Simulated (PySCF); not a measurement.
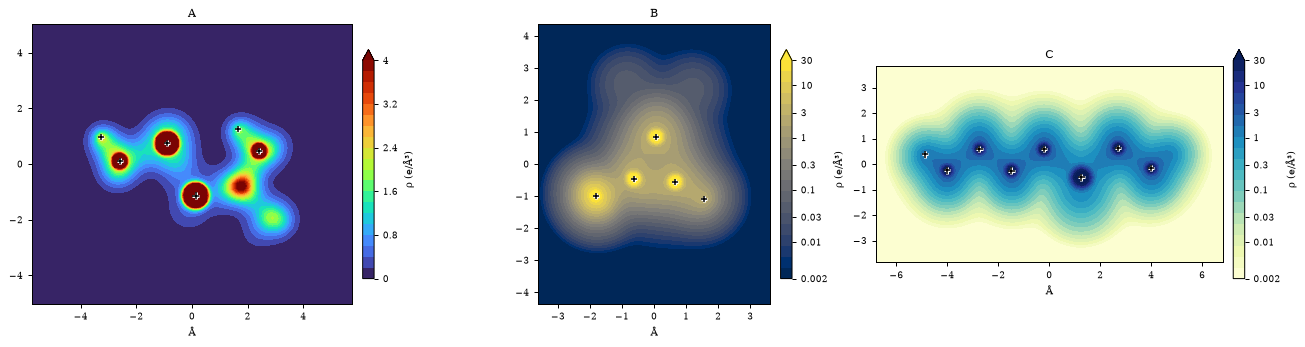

The total electron density of 3 systems, each on a plane through atoms (crosses mark nuclei in the plane).

Theory: PySCF 2.14.0, PBE0/pcSseg-1, SCF density, gas phase, non-relativistic.

System 1: C$_{3}$H$_{11}$NSSi (SMILES CS[SiH2]N(C)C), the plane of atoms S2, C1 and H8. Geometry: GFN2-xTB.

```
atom    x (Å)    y (Å)    z (Å)
   C   3.2995  -0.1407   0.5240
   S   1.7859   0.8011   0.8634
  Si   0.3846  -0.5399  -0.0413
   N  -1.1675   0.0400   0.3589
   C  -2.3221  -0.7161  -0.0466
   C  -1.4794   1.4138   0.6726
   H   3.2318  -1.1194   0.9878
   H   4.1240   0.4180   0.9537
   H   3.4349  -0.2393  -0.5483
   H   0.5496  -1.8658   0.5569
   H   0.7286  -0.6035  -1.4715
   H  -2.0448  -1.7545  -0.2029
   H  -2.7504  -0.3278  -0.9779
   H  -3.0910  -0.6677   0.7290
   H  -0.5754   1.9343   0.9771
   H  -1.9151   1.9314  -0.1894
   H  -2.2001   1.4481   1.4943
```

System 2: C$_{7}$H$_{17}$OP, the plane of atoms C3, C4 and P5. Geometry: GFN2-xTB.

```xyz
26

C     4.1159    0.1090    0.0094
C     2.8219    0.1117    0.8144
C     1.5929    0.0997   -0.0917
C     0.2917    0.0922    0.7000
P    -1.1362    0.2684   -0.4541
C    -1.2543   -1.3287   -1.3509
O    -1.0247    1.4229   -1.3548
C    -2.6147    0.3393    0.6508
C    -3.8762    0.5218   -0.1785
H     4.9782    0.1104    0.6721
H     4.1694    0.9894   -0.6268
H     4.1704   -0.7740   -0.6241
H     2.7914    0.9984    1.4517
H     2.7969   -0.7659    1.4660
H     1.5982    0.9816   -0.7366
H     1.6337   -0.7808   -0.7378
H     0.1951   -0.8144    1.2983
H     0.2596    0.9550    1.3717
H    -1.3088   -2.1775   -0.6766
H    -0.3818   -1.4158   -1.9949
H    -2.1390   -1.2944   -1.9829
H    -2.6711   -0.5507    1.2775
H    -2.4643    1.2097    1.2953
H    -3.7212    1.3230   -0.8990
H    -4.1210   -0.3878   -0.7230
H    -4.7230    0.7802    0.4546
```

System 3: C$_{4}$H$_{2}$F$_{4}$, the plane of atoms C3, C2 and C4. Geometry: GFN2-xTB.

```xyz
10

F    -1.2304    0.4739    2.2022
C    -0.9713   -0.0737    1.0489
C    -1.3436   -0.6066   -0.0697
C     0.1570   -0.5190    0.1856
C     0.9733    0.5067   -0.5677
F     1.4235    0.0296   -1.7404
F     0.2733    1.6146   -0.8462
F     2.0594    0.8941    0.1198
H    -2.0754   -0.9117   -0.7736
H     0.7431   -1.4032    0.4186
```

### Which map belongs to which system?

Panel A is system 1, C$_{3}$H$_{11}$NSSi: the plane holds C, S, Si and H. C–S (1.81 Å): ρ at the midpoint is about 1.2 e/Å³. Panel B is system 3, C$_{4}$H$_{2}$F$_{4}$: the plane holds F, C and H. C–C (1.29 Å): ρ at the midpoint is about 2.3 e/Å³. Panel C is system 2, C$_{7}$H$_{17}$OP: the plane holds C, P and H. C–C (1.52 Å): the density is about 1.6 e/Å³ at the midpoint.

Cost: 3 timed runs behind this (PBE0/pcSseg-1 NMR shielding; inputs of 10 to 26 atoms) took 21 to 81 s of wall time each, on one thread of Arm Neoverse V1. The hosts were shared with other jobs, which can slow a run.
